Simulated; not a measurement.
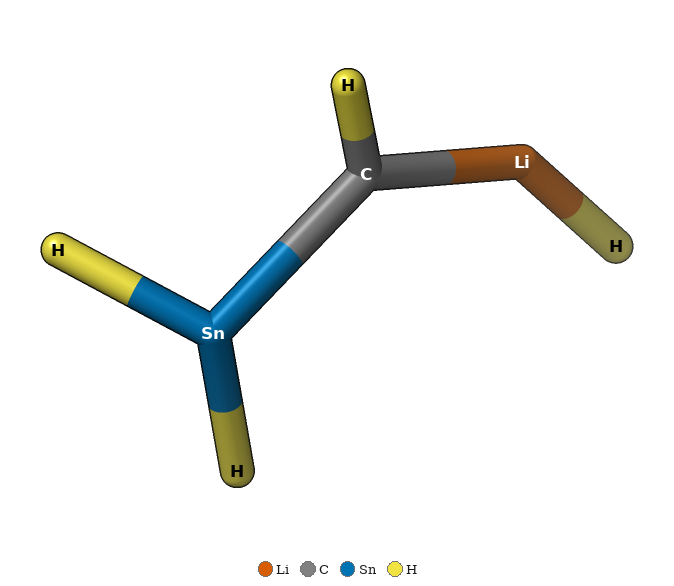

Starting geometry of the run.

The calculation was set up as follows.

```yaml
crystal:
  periodic: [false, false, false]
  atoms:
    - {symbol: Li, position_ang: [-1.949194, -1.954289, 1.172611]}
    - {symbol: C, position_ang: [-0.454195, -1.092522, 0.017293]}
    - {symbol: Sn, position_ang: [0.436933, 0.900001, -0.076796]}
    - {symbol: H, position_ang: [0.062183, -1.698516, -0.746341]}
    - {symbol: H, position_ang: [0.152813, 1.380032, -1.682931]}
    - {symbol: H, position_ang: [-0.332146, 1.858430, 1.087286]}
    - {symbol: H, position_ang: [-2.839343, -1.818849, 2.483104]}
basis:
  gaussian: {orbitals: def2-SVP}
total_charge: 1
hamiltonian: {xc: pbe, dispersion: d4}
relax: {f_tol: 0.03, max_steps: 250}
```

It was started with:

```sh
dft run in.yaml --threads 2 --pin off --events-out ev --progress --plain --max-ram 4352MiB
```

Result (its end):

```
mean field -7127.48925673 eV, -261.9303989992 hartree, gradient 1.6e-5 eV, S^2 0.000000; 1 other end points of the search recorded, 0 dependent functions left out
the calculation of the forces begins
reference -7127.48930856 eV, -261.9304009040 hartree; 17, 17 occupied and 52, 52 virtual orbitals, 817 factors
Total energy: -7127.58872879 eV, -261.9340545298 hartree
Atom 0 at    -2.712663    -1.815826     0.194649 Å, force     0.006280    -0.000974     0.001754 eV/Å
Atom 1 at    -0.773656    -1.179621     0.583544 Å, force    -0.015934     0.017040    -0.009750 eV/Å
Atom 2 at    -0.210036     0.714503     0.113481 Å, force     0.007034     0.004719    -0.000350 eV/Å
Atom 3 at    -0.229714    -1.947868    -0.004065 Å, force     0.008305    -0.013155    -0.007978 eV/Å
Atom 4 at     0.298523     1.140122    -1.470697 Å, force    -0.003909    -0.003689     0.003079 eV/Å
Atom 5 at    -0.537793     2.035115     1.160881 Å, force    -0.000221     0.000433    -0.000000 eV/Å
Atom 6 at    -0.757610    -1.372137     1.676432 Å, force    -0.001555    -0.004373     0.013245 eV/Å
Dipole moment:    -1.430274    -1.157697    -0.052402 e Å
```

The calculation behind this (7 atoms in its input) took 31 s on 2 threads of Arm Neoverse V1. The host was shared with other jobs. The program was a development build.
